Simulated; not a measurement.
# Calculations on TiNH₃BrF₃

Part 1: Relaxation

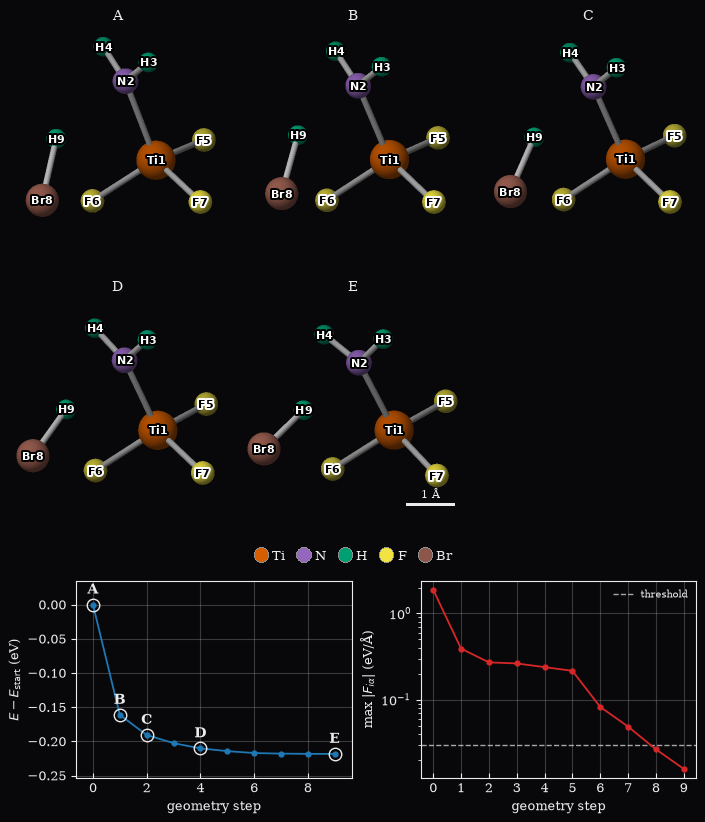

Frames of a relaxation of TiNH3BrF3, marked on the history of the run. A ball-and-stick model, seen from a free direction.

The run was meant to prepare an end point of a later path (reaction) calculation, from a guessed geometry; whether the relaxed structure still is that end point isn't judged here.

Theory: RKS B3LYP-D4/def2-SVP. Settings: no spin polarisation; force threshold 0.03 eV/Å; at most 50 steps.

**Describe the path.**

Br8 moves most after the best rigid fit: 0.59 Å. Largest moves by element: Br 0.59 Å, H 0.50 Å, F 0.25 Å, N 0.23 Å, Ti 0.12 Å. Among the contacts that change: Ti1–N2 1.996 → 1.881 Å, Br8–H9 1.506 → 1.453 Å, Ti1–H9 2.986 → 2.952 Å, Ti1–F7 1.733 → 1.738 Å. Bond angles that change, for instance: F5–Ti1–F6 105.7° → 108.4°, N2–Ti1–F6 109.7° → 107.4°. After 9 geometry steps the energy has fallen by 0.218 eV. Largest force component: 1.9 eV/Å at the start, 0.016 eV/Å at the end. From step 0 to 1: Br8 moves most (0.19 Å), energy −0.161 eV. From step 1 to 2: Br8 moves most (0.19 Å), energy −0.029 eV. From step 2 to 4: Br8 moves most (0.23 Å), energy −0.020 eV. From step 4 to 9: H and Br atoms move most (0.20 Å), energy −0.008 eV.

Limits of the set-up: the start holds two separate molecules, 2.3 Å apart at their closest, whose relative position is a soft coordinate.

Part 2: Relaxation

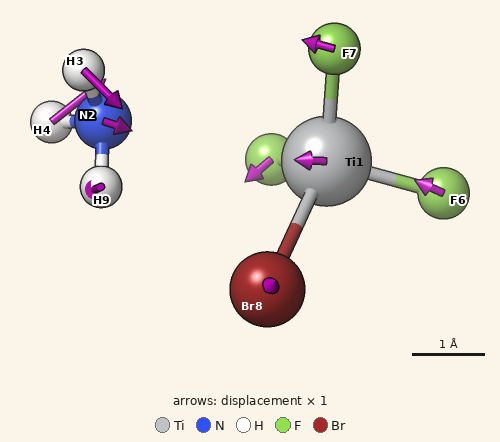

A relaxation of TiNH3BrF3. The starting structure is drawn; purple arrows show the displacements, at their true length. The two geometries are superimposed by the best rigid fit.

The picture is a ball-and-stick view, seen from a free direction.

The run was meant to prepare an end point of a later path (reaction) calculation, from a guessed geometry; whether the relaxed structure still is that end point isn't judged here.

The calculation used RKS B3LYP-D4/def2-SVP. Settings: no spin polarisation; force threshold 0.03 eV/Å; at most 50 steps.

> Atoms of which element are displaced furthest, and by how much?

Hydrogen: up to 0.98 Å, against 0.51 Å for fluorine.

> What happened in the run?

An H atom moves most after the best rigid fit: 0.98 Å. By element the largest moves are H 0.98 Å, F 0.51 Å, Ti 0.49 Å, N 0.45 Å, Br 0.34 Å. Near-neighbour distances that change, for instance: H–Ti 3.874 → 2.839 Å, H–Ti 3.870 → 2.856 Å, N–Ti 3.240 → 2.315 Å, H–Ti 3.372 → 2.857 Å. New bonds form, among them: N–Ti (3.24 → 2.31 Å). Bond angles that change, for instance: F–Ti–Br 104.2° → 97.9°, F–Ti–F 104.8° → 98.8°, F–Ti–F 104.5° → 98.8°. After 16 accepted moves (19 points after the start) the energy has fallen by 16.4 kcal/mol. Largest force component: 1.1 eV/Å at the start, 0.017 eV/Å at the end. The line search rejected the trial steps at points 4, 13, 15 of the run, counted from 0. The forces were under the threshold at step 9 (counted from 0), but the run went on from there. The run took 25 s on 4 threads of AMD EPYC 9R45 96-Core Processor (Zen 5), with other jobs on the host, peak memory 0.42 GiB.

Limits of the set-up: the start holds two separate molecules, 2.8 Å apart at their closest, whose relative position is a soft coordinate.

Part 3: Path

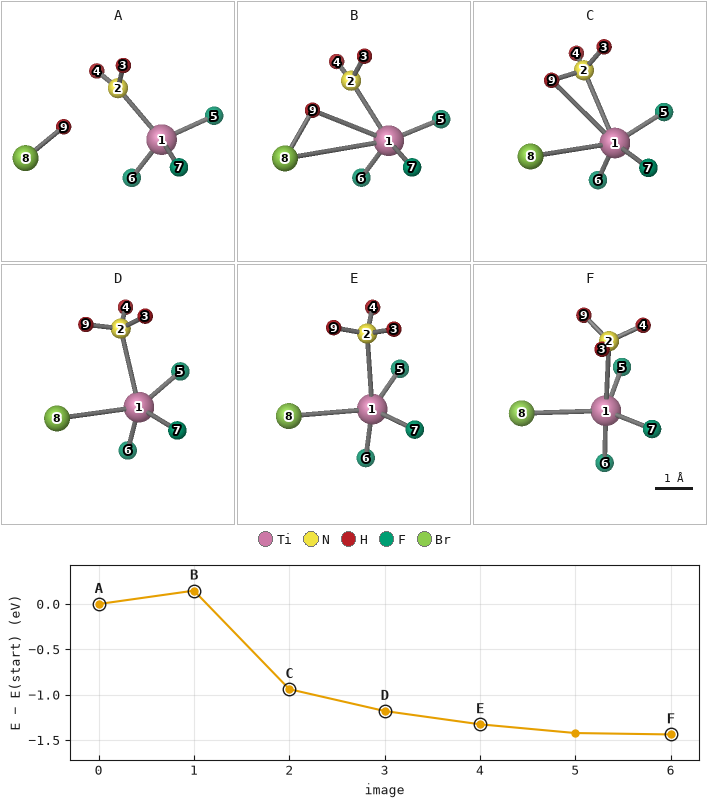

A search for the minimum-energy path of TiNH3BrF3 by the nudged elastic band. Images are numbered from 0 (start) to 6 (end). Frames A to F are images 0, 1, 2, 3, 4, 6. The picture is a ball-and-stick view, seen at a tilt.

These are results of an electronic-structure code, RKS B3LYP-D4/def2-SVP, not measurements. Settings: 5 movable images; climbing image; force threshold 0.05 eV/Å; iteration limit 60; starting path through a guess of the saddle point.

Read off the barrier and say what moves.

The energy climbs by 0.15 eV to image 1 and then falls by 1.58 eV, so the end point sits at −1.44 eV. Breaking: Br8–H9 (1.45 → 1.60 at the top → 3.17 Å). Forming: N2–H9 (1.98 → 1.46 at the top → 1.02 Å), Ti1–Br8 (4.14 → 3.24 at the top → 2.41 Å). The band converged in 28 iterations. The largest component of the band force went from 11 to 0.044 eV/Å. The climbing image converged on the top of the path. Its vibrational analysis gives one imaginary mode (477i cm⁻¹), as a transition state must have.

Cost: 2.8 min on 4 threads of AMD EPYC 9R45 96-Core Processor (Zen 5) (shared host), peak memory 0.44 GiB.
